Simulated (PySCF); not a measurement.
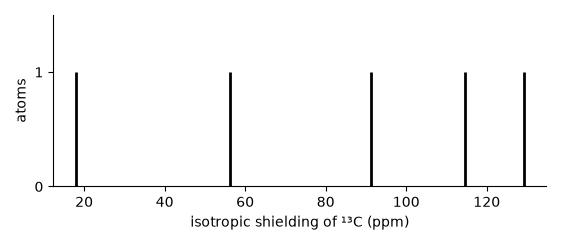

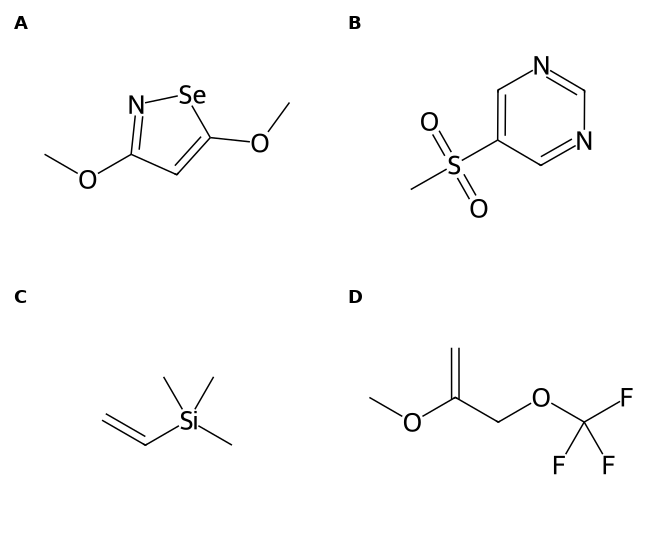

The sticks are computed shieldings of one of the molecules, for one fixed geometry (PBE0-D3(BJ)/def2-SVP) without averaging over rotations. Low shielding means a high chemical shift. Method: GIAO PBE0/pcSseg-1 NMR shielding, non-relativistic, IEF-PCM dimethylsulfoxide (PySCF 2.14.0).

Question: Match the spectrum to a structure.

Answer: D, `C=C(COC(F)(F)F)OC`. Its 5 C atoms give lines at 17.9, 56.2, 91.3, 114.5, 129.2 ppm.

Timing: 4 timed runs behind this (PBE0/pcSseg-1 NMR shielding; inputs of 16 to 18 atoms) needed 29 to 57 s of wall time each, on one thread (processor not recorded).
